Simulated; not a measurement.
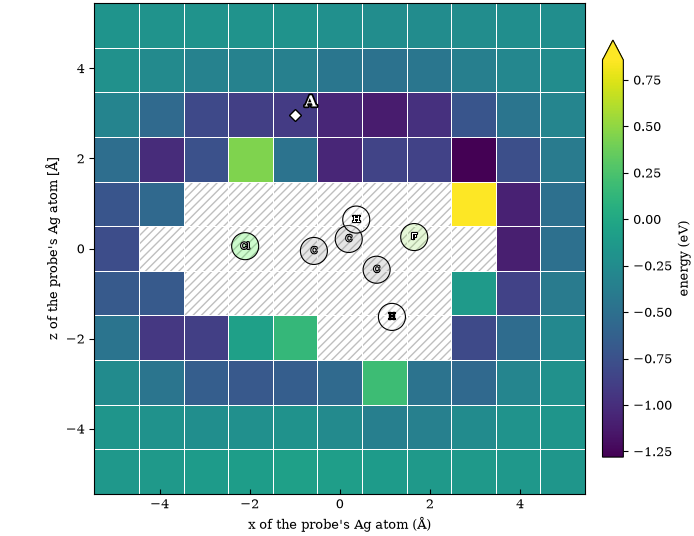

C₃H₂ClF (SMILES FC1C=C1Cl) with the probe Ag+. The probe is moved over the plane through the molecule's long axis and the normal of its main plane. First axis: x of the probe's Ag atom. Second axis: z of the probe's Ag atom. Nothing is relaxed (molecule and probe rigid). The scan uses an 11 × 11 grid. At 23 points there is no value (left out of the scan, as a rule where atoms come close). Points are written as (first, second). All energies are given in eV relative to molecule and probe far apart, each relaxed in its own basis (no counterpoise correction). Energies and slopes of some neighbouring points disagree (a jump in structure or state, or too coarse a mesh). Method: RKS r2SCAN-D4/def2-SVP.

In the figure: one coloured cell a grid point, labelled circles for the molecule's atoms, projected on the plane, one colour for all values above the top of the scale, hatched blanks where no value was computed, the point A.

Q: Is A at rest? If not, where is it pushed?

A: A, at (−0.99 Å, 2.97 Å), is not a stationary point. The computed force is 0.74 eV/Å in the plane, pointing down in the picture (components 0.10 and −0.74 eV/Å).

Timing: the run behind this (8 atoms in its input) needed 41 min on one thread of Arm Neoverse N1. The command was `dft run input.yaml --threads 1 --pin off --max-ram 2560MiB --backend cpu --events-out ev --progress --plain --runs-dir out`. The host was shared with other jobs. The program was a development build.
